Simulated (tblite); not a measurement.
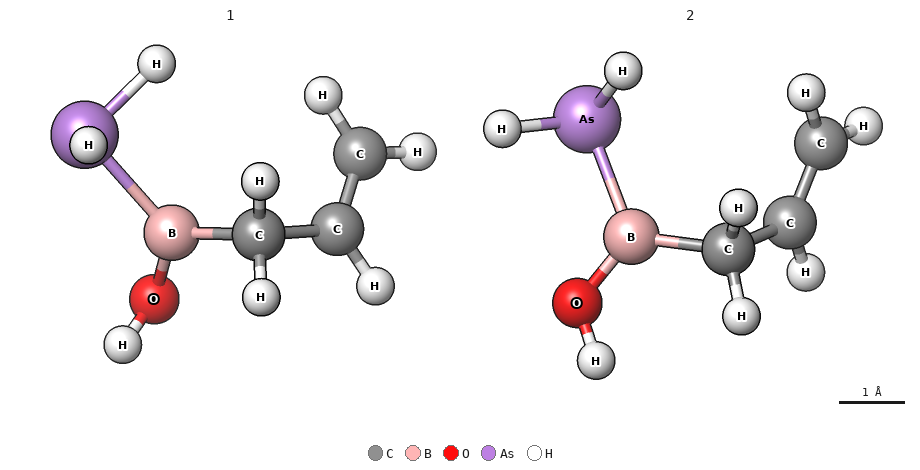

Two geometries of C$_{3}$H$_{8}$AsBO, drawn at one scale. One is the start of a relaxation, the other its converged end. Style: ball-and-stick. Shown at a tilt.

All numbers below come from tblite 0.8.0, GFN2-xTB geometry optimisation, gas phase. 

Question: Which geometry has the lower energy?

Answer: Structure 2 is the relaxed one. The largest move after the best rigid fit is that of an H atom, 1.69 Å. By element the largest moves are H 1.69 Å, O 1.18 Å, As 0.96 Å, C 0.28 Å, B 0.25 Å. Near-neighbour distances that change, for instance: B–O 1.443 → 1.334 Å, As–H 1.577 → 1.499 Å, As–H 1.559 → 1.504 Å, H–O 0.986 → 0.961 Å. Among the angles between lasting bonds that change: B–O–H 105.1° → 119.2°, O–B–As 120.1° → 115.4°, B–C–H 108.3° → 112.4°. Among other motions, groups turn about B–O by about 90°, As–B by about 85°, B–C by about 55°. Over 144 geometry steps the energy falls by 1.019 eV. The run took 0.6 s on 1 thread of Arm Neoverse V2, with other jobs on the host.
